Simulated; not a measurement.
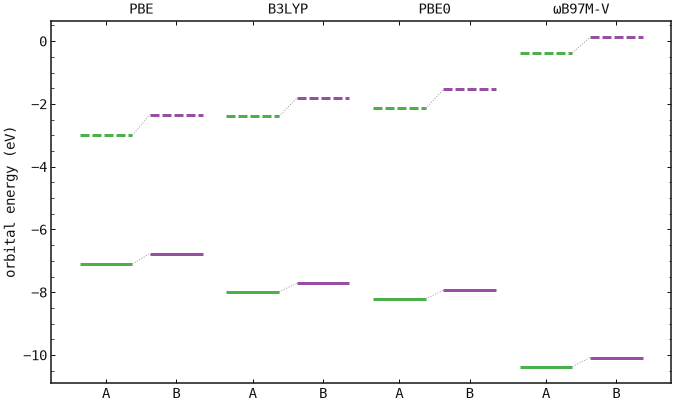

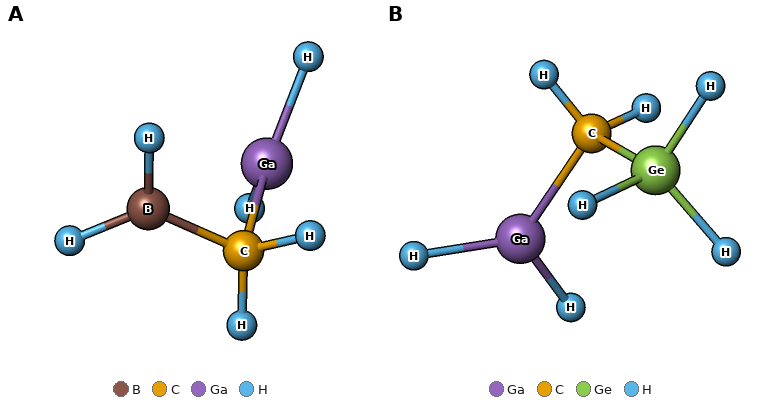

One change: A, CH₆BGa (SMILES B[CH2][GaH2]), becomes B, CH₇GaGe (SMILES [GaH2][CH2][GeH3]). BH₂ on C is replaced by GeH₃. HOMO (solid) and LUMO (dashed) computed in def2-TZVPP at PBE0-D4/def2-TZVP geometries, both minima by their frequencies, gas phase. Empty levels above zero depend strongly on the basis.

### What does the change do to HOMO and LUMO?

PBE: the HOMO rises by 0.34 eV, the LUMO rises by 0.66 eV, and the separation goes from 4.10 to 4.43 eV. B3LYP: the HOMO rises by 0.27 eV, the LUMO rises by 0.57 eV, and the separation goes from 5.59 to 5.90 eV. PBE0: the HOMO rises by 0.28 eV, the LUMO rises by 0.60 eV, and the separation goes from 6.07 to 6.39 eV. ωB97M-V: the HOMO rises by 0.29 eV, the LUMO rises by 0.50 eV, and the separation goes from 9.99 to 10.20 eV.

### Do the functionals agree on the effect?

They agree on the direction for both levels; the HOMO shift lies between 0.27 and 0.34 eV and the LUMO shift between 0.50 and 0.66 eV, while the separations themselves differ by up to 5.9 eV between functionals.
